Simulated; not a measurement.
**Ligand exchange: C4H10Cd + C3H9N → C3H9CdN + C4H10**

Species: C4H10Cd `[CH3][Cd][CH](C)C`, singlet; C3H9N (propylamine) `CCCN`, singlet; C3H9CdN `C[CH](C)[Cd][NH2]`, singlet; C4H10 (butane) `CCCC`, singlet. The partners trade CH3 for NH2: Cd–CH3 and C–NH2 bonds give way to Cd–NH2 and C–CH3.

Shapes, held fixed at every level: PBE0-D4/def2-TZVP. Flexible molecules stand in one conformer, not always the lowest. Programs: an electronic-structure code. Electronic energies: no zero-point or thermal term.

```tsv
level	kind	ΔE (kJ/mol)	less CCSD(T)/def2-TZVPP
PBE-D4/def2-TZVPP	GGA	-44.7	+2.0
r2SCAN-D4/def2-TZVPP	meta-GGA	-48.7	-2.0
PBE0-D4/def2-TZVPP	global hybrid	-43.9	+2.8
wB97X-V/def2-TZVPP	range-separated hybrid	-47.1	-0.4
B2PLYP/def2-TZVPP	double hybrid	-49.3	-2.6
CCSD/def2-TZVPP	coupled cluster or CI	-47.2	-0.5
CCSD(T)/def2-TZVPP	coupled cluster or CI	-46.7	0.0
```

The highest level, CCSD(T)/def2-TZVPP, gives ΔE = -46.7 kJ/mol; the levels span -49.3 to -43.9. The column of differences is taken from that level and isn't an error. No measured value is set beside it here. For atoms past krypton def2 sets carry core potentials with scalar relativity. Correlated rows may include outer-core shells of Cd, which these sets cover unevenly.

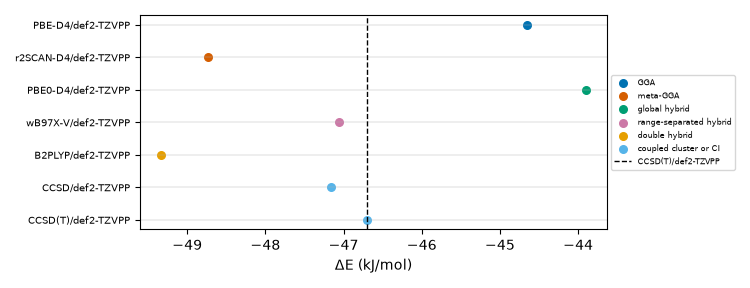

The values of the table, level by level.

Time and hardware: 26 timed runs behind this (inputs of 13 to 15 atoms) needed 1.8 s to 3.1 min of wall time each (median 5.4 s), on 1 to 4 threads of various AMD EPYC, Arm Neoverse and Intel Xeon processors (where recorded), plus one NVIDIA H100 GPU for 8 of the runs. Some hosts and some GPUs were shared with other jobs. The program was a development build.
